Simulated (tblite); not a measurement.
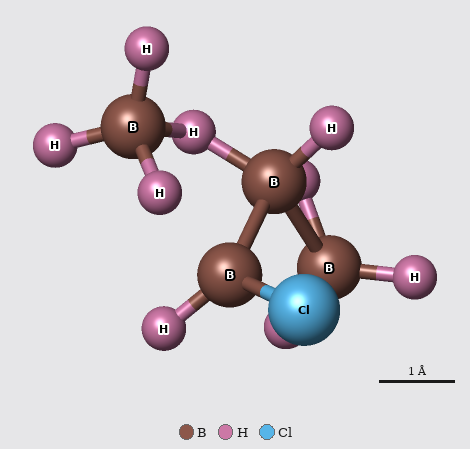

Fig. 1: The structure as given in the input (ball-and-stick view, seen at a tilt).

B4H9Cl: saddle-point search

- system: B4H9Cl (arachno-B4H10 (Cl for H, site b on B))
- method: GFN2-xTB saddle search (eigenvector following) and harmonic vibrations, gas phase (tblite 0.8.0)

The program's output
```
step      E/eV     max force
  0    -381.91705   0.7164
  1    -382.02846   0.4261
  2    -382.12587   0.2511
  3    -382.17864   0.1719
  4    -382.20501   0.1505
  5    -382.22182   0.2187
  6    -382.23721   0.0514
  7    -382.24527   0.0896
  8    -382.25088   0.0867
  9    -382.25346   0.0762
 10    -382.25425   0.0450
 11    -382.25449   0.0046
 12    -382.25449   0.0010
lowest wavenumbers (cm-1): -121.5 79.6 92.9 160.9 238.6 255.1
```

Trajectory as extended XYZ (Å, eV, eV/Å), 12 frames, from step=0 to step=12
```
14
Properties=species:S:1:pos:R:3:forces:R:3 step=0 energy=-381.91705
B    -0.1583    0.8976    1.8205    0.3470   0.0690  -0.6230
B    -0.3644   -0.2752    0.4980   -0.4680  -0.3950   0.3610
B    -0.6165   -0.5575   -1.6970    0.0070  -0.0080  -0.0190
B     1.1501    0.1598   -0.2558   -0.0130   0.0180   0.0070
H     0.2335    0.4196    2.8108    0.0080   0.0080  -0.0260
H    -0.4092   -1.3961    0.8651   -0.0030  -0.0180   0.0170
H    -1.0140   -1.6411   -1.9080   -0.0070   0.0130   0.0000
Cl    2.5697   -0.7713    0.1726    0.0160   0.0010   0.0120
H    -1.2011    0.3993    1.3194   -0.0070   0.0010   0.0070
H     1.3600    1.1534   -0.8331    0.1310   0.3320   0.2510
H    -1.1325   -0.1883   -0.5275    0.0000   0.0050  -0.0080
H     0.6063   -0.5839   -1.5400   -0.0170  -0.0120  -0.0130
H    -0.1033    2.0588    1.6855    0.0000  -0.0100   0.0180
H    -0.9203    0.3249   -2.4107    0.0040  -0.0040   0.0150
14
Properties=species:S:1:pos:R:3:forces:R:3 step=1 energy=-382.02846
B    -0.1046    0.8875    1.7583    0.2210   0.0140  -0.3640
B    -0.3987   -0.3148    0.5120   -0.2830  -0.2320   0.2030
B    -0.6110   -0.5677   -1.7255   -0.0460   0.0090  -0.0320
B     1.1516    0.1931   -0.1616   -0.0380   0.0550   0.0730
H     0.2510    0.4261    2.7739    0.0650   0.0250  -0.0740
H    -0.4342   -1.4295    0.8903   -0.0300  -0.0240   0.0080
H    -1.0523   -1.6371   -1.9305    0.0380   0.0250  -0.0110
Cl    2.5706   -0.7271    0.2194   -0.0040  -0.0070   0.0440
H    -1.1932    0.4085    1.3033    0.0010  -0.0150   0.0250
H     1.3382    1.1886   -0.7485    0.0750   0.1930   0.1800
H    -1.1146   -0.2134   -0.5254   -0.0220  -0.0130  -0.0170
H     0.5966   -0.5992   -1.5973    0.0090   0.0000  -0.0150
H    -0.0539    2.0502    1.6333    0.0110  -0.0140  -0.0460
H    -0.9454    0.3348   -2.4018    0.0030  -0.0160   0.0250
14
Properties=species:S:1:pos:R:3:forces:R:3 step=2 energy=-382.12587
B    -0.0474    0.8746    1.6796    0.1100  -0.0060  -0.1890
B    -0.4497   -0.3541    0.5251   -0.2060  -0.1280   0.0650
B    -0.6094   -0.5599   -1.7224    0.0070   0.0210  -0.0030
B     1.1273    0.2099   -0.1021   -0.0180   0.0550   0.0610
H     0.3218    0.4427    2.7053    0.0870   0.0290  -0.0740
H    -0.4749   -1.4669    0.9027   -0.0330  -0.0240   0.0110
H    -1.0376   -1.6281   -1.9524    0.0320  -0.0040  -0.0330
Cl    2.5561   -0.7067    0.2564   -0.0200  -0.0110   0.0620
H    -1.1949    0.3955    1.3115    0.0460  -0.0170   0.0320
H     1.3130    1.2238   -0.6613    0.0620   0.0850   0.0960
H    -1.1403   -0.2376   -0.5243   -0.0250  -0.0280   0.0050
H     0.5967   -0.5827   -1.5796   -0.0100   0.0430   0.0210
H    -0.0217    2.0381    1.5481   -0.0070  -0.0170  -0.0630
H    -0.9390    0.3515   -2.3867   -0.0260   0.0030   0.0100
14
Properties=species:S:1:pos:R:3:forces:R:3 step=3 energy=-382.17864
B    -0.0043    0.8642    1.6261    0.0500  -0.0240  -0.1520
B    -0.4934   -0.3794    0.5235   -0.1310  -0.0510   0.0990
B    -0.6097   -0.5560   -1.7272   -0.0160   0.0100  -0.0160
B     1.1120    0.2320   -0.0441   -0.0070   0.0420   0.0300
H     0.4021    0.4518    2.6463    0.0530   0.0320  -0.0540
H    -0.5065   -1.4910    0.9025   -0.0160  -0.0170   0.0010
H    -1.0282   -1.6237   -1.9794    0.0350   0.0120  -0.0280
Cl    2.5381   -0.6827    0.3182   -0.0030  -0.0360   0.0600
H    -1.1891    0.3802    1.3299    0.0660  -0.0210   0.0270
H     1.3054    1.2389   -0.6146    0.0590   0.0490   0.0420
H    -1.1682   -0.2559   -0.5254   -0.0320  -0.0190  -0.0020
H     0.5901   -0.5691   -1.5628    0.0020   0.0440   0.0180
H    -0.0067    2.0283    1.4878   -0.0320  -0.0190  -0.0370
H    -0.9417    0.3625   -2.3807   -0.0270  -0.0010   0.0120
14
Properties=species:S:1:pos:R:3:forces:R:3 step=4 energy=-382.20501
B     0.0257    0.8599    1.5889    0.0270   0.0360  -0.0480
B    -0.5183   -0.3930    0.5190   -0.0600  -0.0550   0.1130
B    -0.6154   -0.5586   -1.7586   -0.1240   0.0500  -0.0690
B     1.1270    0.2670    0.0483   -0.0270   0.0760  -0.0430
H     0.4750    0.4730    2.6040   -0.0220   0.0520  -0.0400
H    -0.5119   -1.5087    0.8867    0.0110  -0.0070  -0.0110
H    -1.0490   -1.6234   -1.9947    0.0170  -0.0030  -0.0360
Cl    2.5159   -0.6760    0.4097    0.0420  -0.0660   0.0440
H    -1.1733    0.3482    1.3557    0.0470   0.0020   0.0430
H     1.3378    1.2386   -0.5782    0.0500   0.0080   0.0330
H    -1.1657   -0.2525   -0.5281   -0.0290  -0.0110   0.0070
H     0.5710   -0.5620   -1.6096    0.0950   0.0090  -0.0100
H    -0.0319    2.0260    1.4490   -0.0260  -0.0650  -0.0130
H    -0.9870    0.3614   -2.3923    0.0000  -0.0270   0.0290
14
Properties=species:S:1:pos:R:3:forces:R:3 step=5 energy=-382.22182
B     0.0350    0.8763    1.5700   -0.0340   0.0210   0.0300
B    -0.5172   -0.4150    0.5309    0.0070   0.0030   0.1330
B    -0.6327   -0.5552   -1.8074   -0.0600   0.1410  -0.1560
B     1.1543    0.2889    0.1272    0.0510  -0.0300  -0.0500
H     0.4958    0.5450    2.6033   -0.0350   0.0480  -0.0840
H    -0.4812   -1.5317    0.8953    0.0210   0.0160   0.0010
H    -1.0690   -1.6191   -2.0463    0.0050   0.0190  -0.0020
Cl    2.4896   -0.7215    0.4834    0.0030  -0.0060  -0.0080
H    -1.1529    0.3134    1.3887    0.0300   0.0160   0.0080
H     1.4085    1.2307   -0.5303    0.0130  -0.0420   0.0300
H    -1.1460   -0.2876   -0.5161    0.0040   0.0100  -0.0080
H     0.5566   -0.5384   -1.7047   -0.0270   0.0140  -0.0100
H    -0.0703    2.0354    1.3938   -0.0460  -0.0730   0.0090
H    -1.0706    0.3789   -2.3877    0.0680  -0.1370   0.1060
14
Properties=species:S:1:pos:R:3:forces:R:3 step=6 energy=-382.23721
B     0.0136    0.8978    1.5630    0.0020   0.0220   0.0110
B    -0.4976   -0.4324    0.5579    0.0070   0.0000   0.0100
B    -0.6373   -0.5369   -1.8399   -0.0080   0.0230  -0.0280
B     1.1738    0.2653    0.1524    0.0070  -0.0060   0.0120
H     0.4982    0.6253    2.6002   -0.0160   0.0330  -0.0360
H    -0.4451   -1.5466    0.9262    0.0060   0.0000   0.0090
H    -1.0832   -1.5952   -2.0822   -0.0040   0.0090  -0.0070
Cl    2.4792   -0.7846    0.4843   -0.0090  -0.0050   0.0010
H    -1.1457    0.2865    1.4137    0.0090  -0.0040   0.0060
H     1.4510    1.2044   -0.4969    0.0100  -0.0110   0.0120
H    -1.1105   -0.3169   -0.4982    0.0090  -0.0090   0.0000
H     0.5499   -0.5170   -1.7620   -0.0070   0.0080  -0.0120
H    -0.1443    2.0423    1.3445   -0.0080  -0.0450  -0.0070
H    -1.1020    0.4080   -2.3631    0.0030  -0.0140   0.0290
14
Properties=species:S:1:pos:R:3:forces:R:3 step=7 energy=-382.24527
B    -0.0001    0.9159    1.5416    0.0070   0.0300   0.0220
B    -0.4819   -0.4567    0.5744    0.0030   0.0080   0.0150
B    -0.6439   -0.5154   -1.8512   -0.0210   0.0560  -0.0360
B     1.1890    0.2445    0.1769    0.0080  -0.0010   0.0120
H     0.5018    0.7043    2.5872   -0.0370   0.0320  -0.0750
H    -0.4144   -1.5662    0.9558    0.0010   0.0070   0.0060
H    -1.0862   -1.5690   -2.1211   -0.0050   0.0180  -0.0020
Cl    2.4665   -0.8427    0.4949   -0.0140   0.0110  -0.0040
H    -1.1380    0.2573    1.4272    0.0200   0.0070   0.0070
H     1.4942    1.1825   -0.4625    0.0040  -0.0180   0.0180
H    -1.0919   -0.3622   -0.4829    0.0160  -0.0080  -0.0080
H     0.5434   -0.4838   -1.7972   -0.0160   0.0110  -0.0040
H    -0.2018    2.0454    1.2769    0.0080  -0.0890   0.0060
H    -1.1370    0.4462   -2.3201    0.0280  -0.0640   0.0440
14
Properties=species:S:1:pos:R:3:forces:R:3 step=8 energy=-382.25088
B    -0.0126    0.9305    1.5166    0.0140   0.0130   0.0220
B    -0.4669   -0.4817    0.5929    0.0010   0.0060   0.0050
B    -0.6516   -0.4925   -1.8626   -0.0170   0.0460  -0.0400
B     1.2047    0.2252    0.2049    0.0020   0.0010   0.0080
H     0.4978    0.7779    2.5678   -0.0270   0.0210  -0.0570
H    -0.3882   -1.5840    0.9942   -0.0050   0.0130   0.0020
H    -1.0891   -1.5410   -2.1608   -0.0010   0.0240   0.0050
Cl    2.4562   -0.8948    0.5054   -0.0100   0.0110  -0.0040
H    -1.1296    0.2364    1.4365    0.0080   0.0050   0.0030
H     1.5358    1.1616   -0.4239    0.0000  -0.0120   0.0120
H    -1.0676   -0.4135   -0.4694    0.0180  -0.0030  -0.0070
H     0.5349   -0.4439   -1.8350   -0.0220   0.0080   0.0030
H    -0.2483    2.0407    1.2073    0.0080  -0.0650   0.0040
H    -1.1755    0.4791   -2.2737    0.0310  -0.0680   0.0440
14
Properties=species:S:1:pos:R:3:forces:R:3 step=9 energy=-382.25346
B    -0.0217    0.9399    1.4938    0.0090   0.0210   0.0240
B    -0.4549   -0.5035    0.6090    0.0010   0.0070   0.0020
B    -0.6576   -0.4723   -1.8717   -0.0180   0.0410  -0.0330
B     1.2176    0.2091    0.2292   -0.0010   0.0010   0.0050
H     0.4932    0.8393    2.5492   -0.0270   0.0120  -0.0540
H    -0.3705   -1.5986    1.0286   -0.0040   0.0100   0.0000
H    -1.0928   -1.5148   -2.1927   -0.0010   0.0160   0.0050
Cl    2.4495   -0.9350    0.5133   -0.0050   0.0080  -0.0020
H    -1.1238    0.2198    1.4425    0.0060   0.0080   0.0000
H     1.5681    1.1444   -0.3902   -0.0020  -0.0060   0.0050
H    -1.0427   -0.4567   -0.4593    0.0120   0.0000  -0.0060
H     0.5268   -0.4086   -1.8651   -0.0150   0.0050   0.0040
H    -0.2846    2.0319    1.1441    0.0150  -0.0630   0.0130
H    -1.2067    0.5053   -2.2306    0.0290  -0.0600   0.0370
14
Properties=species:S:1:pos:R:3:forces:R:3 step=10 energy=-382.25425
B    -0.0257    0.9433    1.4816    0.0060  -0.0210   0.0030
B    -0.4495   -0.5130    0.6165   -0.0020  -0.0040  -0.0080
B    -0.6607   -0.4625   -1.8731    0.0040   0.0210  -0.0200
B     1.2225    0.2008    0.2376    0.0030   0.0020   0.0010
H     0.4851    0.8615    2.5374    0.0080   0.0030   0.0120
H    -0.3647   -1.6026    1.0508   -0.0050   0.0130  -0.0040
H    -1.0877   -1.5043   -2.2065   -0.0010   0.0110   0.0020
Cl    2.4462   -0.9542    0.5135   -0.0060   0.0070  -0.0030
H    -1.1231    0.2197    1.4381   -0.0070  -0.0050  -0.0030
H     1.5829    1.1380   -0.3738   -0.0030  -0.0090   0.0030
H    -1.0305   -0.4825   -0.4558    0.0120   0.0030   0.0010
H     0.5228   -0.3836   -1.8772   -0.0180   0.0000   0.0050
H    -0.2920    2.0256    1.1166   -0.0060   0.0150  -0.0130
H    -1.2257    0.5137   -2.2055    0.0140  -0.0360   0.0230
14
Properties=species:S:1:pos:R:3:forces:R:3 step=12 energy=-382.25449
B    -0.0287    0.9453    1.4689    0.0000   0.0000   0.0000
B    -0.4473   -0.5217    0.6207    0.0000   0.0000   0.0000
B    -0.6600   -0.4533   -1.8661    0.0000   0.0000   0.0000
B     1.2240    0.1923    0.2385    0.0000   0.0000   0.0000
H     0.4837    0.8830    2.5258    0.0000   0.0000   0.0000
H    -0.3622   -1.6072    1.0637    0.0000   0.0000   0.0000
H    -1.0796   -1.4919   -2.2177    0.0000   0.0000   0.0000
Cl    2.4428   -0.9701    0.5078    0.0000   0.0000   0.0000
H    -1.1237    0.2148    1.4356    0.0000   0.0000   0.0000
H     1.5921    1.1319   -0.3640    0.0000   0.0000   0.0000
H    -1.0261   -0.5020   -0.4524    0.0000   0.0000   0.0000
H     0.5222   -0.3645   -1.8706    0.0000   0.0000   0.0000
H    -0.3032    2.0208    1.0875    0.0000   0.0000   0.0000
H    -1.2338    0.5225   -2.1777    0.0000  -0.0010   0.0000
```

This output came from the following input.

The input
```
{"job": {"xc": "GFN2-xTB", "basis": "xTB", "kind": "saddle"}, "charge": 0, "multiplicity": 1}
B     -0.158328     0.897620     1.820500
B     -0.364388    -0.275202     0.498017
B     -0.616453    -0.557505    -1.696991
B      1.150146     0.159765    -0.255833
H      0.233516     0.419630     2.810818
H     -0.409165    -1.396091     0.865102
H     -1.014047    -1.641142    -1.907951
Cl     2.569728    -0.771319     0.172636
H     -1.201085     0.399336     1.319389
H      1.359967     1.153388    -0.833063
H     -1.132536    -0.188301    -0.527481
H      0.606328    -0.583877    -1.539991
H     -0.103338     2.058781     1.685530
H     -0.920344     0.324915    -2.410681
```

The first line tells a small driver script what to run in tblite; the rest is the geometry in Å.

Command:
```bash
OMP_NUM_THREADS=1 python <driver script> task.json out
```

Summary

| quantity | value |
| --- | --- |
| outcome | converged |
| total energy | −382.2545 eV |
| point group | C1 |
| hardware | 1 CPU thread, shared host |
| wall time | 2.1 s |
| peak memory | 0.18 GiB |

Hardware: one thread of Arm Neoverse V2. The machine was shared with other jobs.
